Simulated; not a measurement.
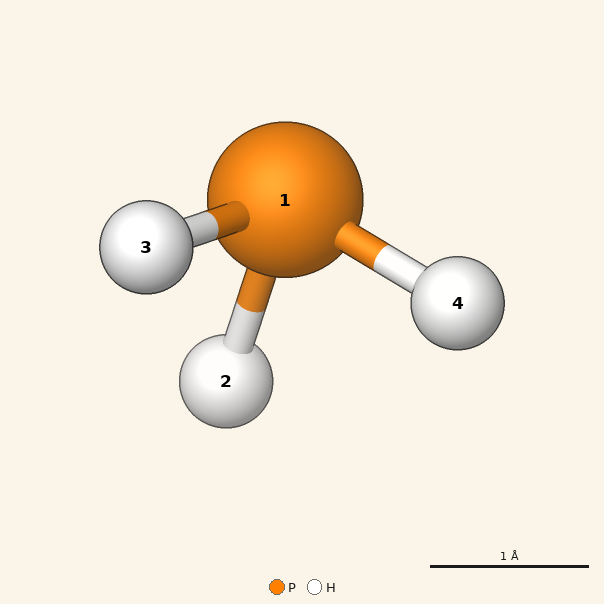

Orthographic view with a scale bar. The geometry was computed by an optimisation with PBE0-D4/def2-TZVP. No frequency run is at hand to confirm it as a minimum.

Reconstruct the coordinates (Å) as seen: x to the right, y up, z towards the viewer, origin at the mean of the atomic positions.

```xyz
4
PH3
P    0.04   0.53  -0.24
H   -0.34  -0.63  -0.97
H   -0.84   0.23   0.83
H    1.14  -0.13   0.38
```

Run time: the PBE0-D4/def2-TZVP relaxation behind this (4 atoms in its input) took 1.6 s of wall time on 2 threads (processor not recorded). The program was a development build.
